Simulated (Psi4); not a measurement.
# Single-point calculation, with input and output: GeO

System: GeO.
Method: M11/cc-pVDZ, UKS, dispersion D3(BJ), ZORA (Psi4 1.11).

The run did not end well. The geometry comes from this level: GFN2-xTB.

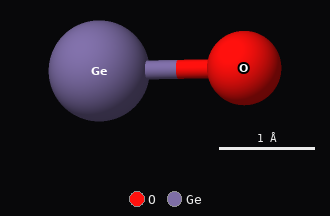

Fig. 1: The structure (ball-and-stick view, seen at a tilt). Sticks mark near contacts.

### Input file (input.in)
```
memory 1.6 GB

molecule m {
  O      0.000000     0.000000     0.000000
  Ge     0.000000     0.000000     1.576490
  units angstrom
}

set basis cc-pVDZ
set reference uks
set scf_type disk_df
set soscf true
set damping_percentage 60
set dft_pruning_scheme treutler
set maxiter 100
set relativistic zora

E, wfn = energy("m11-d3bj", return_wfn=True)
```

Command:
```bash
psi4 -i input.in -o input.out -n 1
```

### Output
```
Psi4 1.11 release

Relativistic analytic gradients are not implemented yet, re-routing to finite differences.

   => Loading Basis Set <=

    Name: CC-PVDZ
    Role: ORBITAL
    Keyword: BASIS

   => M11-D3(BJ): Empirical Dispersion <=

        s6 =       1.000000
        s8 =       2.811200
        a1 =       0.000000
        a2 =      10.138900

         ---------------------------------------------------------
                                   SCF
                              UKS Reference
                        1 Threads,   1525 MiB Core
         ---------------------------------------------------------

  ==> Geometry <==

    Molecular point group: c2v
    Full point group: C_inf_v

    Geometry (in Angstrom), charge = 0, multiplicity = 1:

       Center              X                  Y                   Z               Mass
    ------------   -----------------  -----------------  -----------------  -----------------
         O            0.000000000000     0.000000000000    -1.296052735868    15.994914619570
         GE           0.000000000000     0.000000000000     0.280437264132    73.921177761000

  Running in c2v symmetry.

  Rotational constants: A = ************  B =      0.51582  C =      0.51582 [cm^-1]
  Rotational constants: A = ************  B =  15463.98357  C =  15463.98357 [MHz]
  Nuclear repulsion =   85.931002373323025

  Charge       = 0
  Multiplicity = 1
  Electrons    = 40
  Nalpha       = 20
  Nbeta        = 20

  ==> Algorithm <==

  SCF Algorithm Type is DISK_DF.
  DIIS enabled.
  MOM disabled.
  Fractional occupation disabled.
  Guess Type is SAD.
  Energy threshold   = 1.00e-06
  Density threshold  = 1.00e-06
  Integral threshold = 1.00e-12

  ==> Primary Basis <==

  Basis Set: CC-PVDZ
    Blend: CC-PVDZ
    Number of shells: 17
    Number of basis functions: 41
    Number of Cartesian functions: 44
    Spherical Harmonics?: true
    Max angular momentum: 2

  ==> DFT Potential <==

   => LibXC <=

    Version 7.1.2

   => Composite Functional: M11-D3BJ2B <=

    Deriv               =              1
    GGA                 =           TRUE
    Meta                =           TRUE

    Exchange Hybrid     =           TRUE
    MP2 Hybrid          =          FALSE

   => Exchange Functionals <=

    1.0000   XC_HYB_MGGA_X_M11 [omega = 0.2500]

   => Exact (HF) Exchange <=

    0.5720            HF,LR [omega = 0.2500]
    0.4280               HF

   => Correlation Functionals <=

    1.0000    XC_MGGA_C_M11

   => LibXC Density Thresholds  <==

    XC_MGGA_C_M11:  1.00E-15
    XC_HYB_MGGA_X_M11:  1.00E-11

   => Molecular Quadrature <=

    Radial Scheme          =       TREUTLER
    Pruning Scheme         =       TREUTLER
    Pruning Type           =         REGION
    Nuclear Scheme         =       TREUTLER

    Blocking Scheme        =         OCTREE
    BS radius alpha        =              1
    Pruning alpha          =              1
    Radial Points          =             75
    Spherical Points       =            302
    Total Points           =          22896
    Total Blocks           =            251
    Max Points             =            255
    Max Functions          =             41
    Weights Tolerance      =       1.00E-15

   => Loading Basis Set <=

    Name: (CC-PVDZ AUX)
    Role: JKFIT
    Keyword: DF_BASIS_SCF

  ==> Integral Setup <==

  ==> DiskDFJK: Density-Fitted J/K Matrices <==

    J tasked:                  Yes
    K tasked:                  Yes
    wK tasked:                 Yes
    Omega:               2.500E-01
    Integrals threads:           1
    Memory [MiB]:             1081
    Algorithm:                Core
    Integral Cache:           NONE
    Schwarz Cutoff:          1E-12
    Fitting Condition:       1E-10

   => Auxiliary Basis Set <=

  Basis Set: (CC-PVDZ AUX)
    Blend: CC-PVDZ-JKFIT
    Number of shells: 71
    Number of basis functions: 241
    Number of Cartesian functions: 290
    Spherical Harmonics?: true
    Max angular momentum: 3

  Cached 100.0% of DFT collocation blocks in 0.061 [GiB].

 OEINTS: Using relativistic (ZORA) kinetic integrals.

        ____  ____  ___  ___
       /_  / / __ \/ _ \/ _ |
        / /_/ /_/ / , _/ __ |
       /___/\____/_/|_/_/ |_|
      ========================

  ==> ZORA Details <==
    Total number of grid points: 462853
    Total number of batches: 3222
    Using 1 thread(s)

  Minimum eigenvalue in the overlap matrix is 2.9636278945E-02.
  Reciprocal condition number of the overlap matrix is 1.0250364627E-02.
    Using symmetric orthogonalization.

  ==> Pre-Iterations <==

  SCF Guess: Superposition of Atomic Densities via on-the-fly atomic UHF (no occupation information).

   -------------------------
    Irrep   Nso     Nmo
   -------------------------
     A1        20      20
     A2         3       3
     B1         9       9
     B2         9       9
   -------------------------
    Total      41      41
   -------------------------

  ==> Iterations <==

                           Total Energy        Delta E     RMS |[F,P]|

   @DF-UKS iter SAD: -2178.78679189876675   -2.17879e+03   0.00000e+00
   @DF-UKS iter   1: -2182.53289395535921   -3.74610e+00   3.75072e-02 ADIIS/DIIS
   @DF-UKS iter   2: -2182.83386488100450   -3.00971e-01   1.82496e-02 ADIIS/DIIS/DAMP=60%
   @DF-UKS iter   3: -2181.23034713292736    1.60352e+00   9.72342e-03 ADIIS/DIIS/DAMP=60%

RuntimeError:
Fatal Error: Vx: UKS does not support rotated V builds for MGGA's

Printing out the relevant lines from the Psithon --> Python processed input file:
    core.set_global_option("SOSCF", "true")
    core.set_global_option("DAMPING_PERCENTAGE", 60)
    core.set_global_option("DFT_PRUNING_SCHEME", "treutler")
    core.set_global_option("MAXITER", 100)
    core.set_global_option("RELATIVISTIC", "zora")
--> E, wfn = energy("m11-d3bj", return_wfn=True)

!----------------------------------------------------------------------------------!
!                                                                                  !
! Fatal Error: Vx: UKS does not support rotated V builds for MGGA's                !
!                                                                                  !
!----------------------------------------------------------------------------------!

    Psi4 run time: 0:00:09.09
```

### Outcome

```csv
quantity,value
outcome,ended with an error
hardware,"1 thread of Intel Xeon @ 2.50GHz (Skylake/Cascade Lake), 176 GiB of memory available, shared host"
wall time,11 s
peak memory,0.52 GiB
```

### What went wrong

Settings chosen away from the usual ones: soscf set to true; damping_percentage set to 60; dft_pruning_scheme set to treutler. The run ended with an error: “Fatal Error: Vx: UKS does not support rotated V builds for MGGA's”
